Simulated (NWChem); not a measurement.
**GeOF$_{3}$: energy and gradient calculation**

- system: GeOF$_{3}$, multiplicity 2
- method: TPSS/6-311G**, UKS (NWChem 7.3.0)

The run did not end well. The geometry comes from this level: PBE0-D4/def2-TZVP.

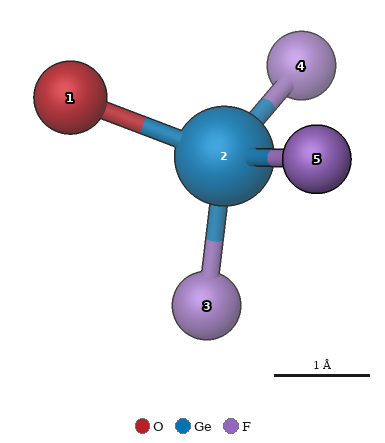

Fig. 1: The structure (ball-and-stick view, seen at a tilt; atoms are numbered from 1 in the order of the input). Sticks mark near contacts. Bond lengths as drawn: F–Ge 1.70 Å and Ge–O 1.77 Å.

The input:
```python
from ase import Atoms
from ase.calculators.nwchem import NWChem

atoms = Atoms(['O', 'Ge', 'F', 'F', 'F'], positions=[
    [-0.574400, 0.094600, 1.657500],
    [0.003900, -0.010400, -0.012400],
    [1.388600, -0.991000, -0.000200],
    [-1.154500, -0.688300, -1.051300],
    [0.386300, 1.521400, -0.635000],
])

calc = NWChem(
    label='mymol',
    theory='dft',
    memory='2200 mb',
    basis='6-311G**',
    basispar='spherical bse',
    dft={'xc': 'xtpss03 ctpss03', 'mult': '2', 'grid': 'fine', 'convergence': 'energy 1e-08', 'iterations': '100', 'mulliken': None},
)
atoms.calc = calc

forces = atoms.get_forces()
print(f"energy = {atoms.get_potential_energy():.6f} eV")
print("forces (eV/A):")
for s, f in zip(atoms.symbols, forces):
    print(f"{s:2s} {f[0]:10.5f} {f[1]:10.5f} {f[2]:10.5f}")
```

File mymol.nwi:
```
title "mymol"

permanent_dir mymol

scratch_dir mymol

start mymol

geometry units angstrom nocenter noautosym noautoz
  O  -5.7440000000000002e-01 9.4600000000000004e-02 1.6575000000000000e+00
  Ge 3.8999999999999998e-03 -1.0400000000000000e-02 -1.2400000000000000e-02
  F  1.3886000000000001e+00 -9.9099999999999999e-01 -2.0000000000000001e-04
  F  -1.1545000000000001e+00 -6.8830000000000002e-01 -1.0512999999999999e+00
  F  3.8629999999999998e-01 1.5214000000000001e+00 -6.3500000000000001e-01
end

memory 2200 mb

basis spherical bse noprint
   * library 6-311G**
end

dft
  xc xtpss03 ctpss03
  mult 2
  grid fine
  convergence energy 1e-08
  iterations 100
  mulliken
end

task dft gradient
```

Hardware: 1 thread of AMD EPYC (Zen 5), 16 GiB of memory available, shared host.

Launch command:
```bash
export ASE_NWCHEM_COMMAND="nwchem PREFIX.nwi > PREFIX.nwo"
python run.py
```

What the program printed:
```
0:dft gradient failed:Received an Error in Communication
--------------------------------------------------------------------------
MPI_ABORT was invoked on rank 0 in communicator MPI COMM 3 DUP FROM 0
  Proc: [[49137,0],0]
  Errorcode: -1

NOTE: invoking MPI_ABORT causes Open MPI to kill all MPI processes.
You may or may not see output from other processes, depending on
exactly when Open MPI kills them.
--------------------------------------------------------------------------
ase.calculators.calculator.CalculationFailed: Calculator "nwchem" failed with command "nwchem mymol.nwi > mymol.nwo" failed in . with error code 255
```

Outcome:

| quantity | value |
| --- | --- |
| outcome | not converged |
| basis functions | 116 |
| wall time | 3.4 min |
| peak memory | 0.12 GiB |

Diagnosis:

The run did not converge. Its last values aren't those of a finished run. Notes on the run: dft gradient failed.
